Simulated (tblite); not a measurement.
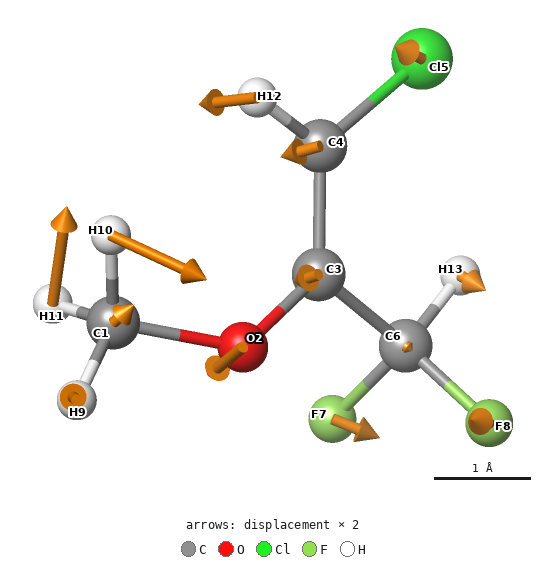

This is a relaxation of C₄H₅ClF₂O. The starting structure is drawn; orange arrows show the displacements, magnified 2 times. The two geometries are superimposed by the best rigid fit.

A ball-and-stick model, seen at a tilt.

All numbers below come from tblite 0.8.0, GFN2-xTB geometry optimisation, gas phase. 

**Atoms of which element are displaced furthest, and by how much?**

Hydrogen: up to 0.62 Å, against 0.45 Å for oxygen.

**What happened in the run?**

The largest moves after the best rigid fit, 0.62 Å, are those of H10 and H11. Largest moves by element: H 0.62 Å, O 0.45 Å, F 0.27 Å, C 0.26 Å, Cl 0.24 Å. Near-neighbour distances that change, for instance: C4–Cl5 1.770 → 1.720 Å, C6–F7 1.382 → 1.352 Å, C1–H10 1.123 → 1.094 Å, C6–H13 1.127 → 1.099 Å. Among the angles between lasting bonds that change: Cl5–C4–H12 120.9° → 113.3°, C1–O2–C3 125.8° → 118.8°, H9–C1–H10 103.8° → 109.7°. Among other motions, groups turn about O2–C3 by about 45°. After 65 geometry steps the energy has fallen by 9.99 kcal/mol. Cost: 0.65 s on 1 thread of Arm Neoverse N1, with other jobs on the host.
